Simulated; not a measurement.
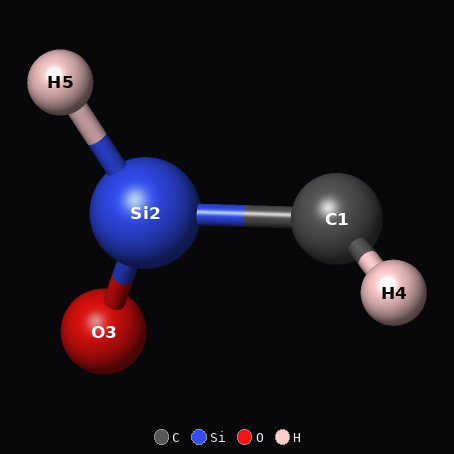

Atoms carry their numbers in the input. The computed structure is the end point of a PBE0-D4/def2-TZVP optimisation. No frequency run is at hand to confirm it as a minimum.

Question: What is the geometry at Si2?

Answer: Si2 has 3 neighbours (C1 at 1.78, O3 at 1.53, H5 at 1.48 Å); the arrangement is trigonal planar.

Question: How are the neighbours of atom 1 arranged?

Answer: C1 has 2 neighbours (Si2 at 1.78, H4 at 1.09 Å); the arrangement is bent.

Timing: the PBE0-D4/def2-TZVP run behind this (5 atoms in its input) took 25 s on 2 threads of Arm Neoverse V1. The host was shared, and the program was a development build.
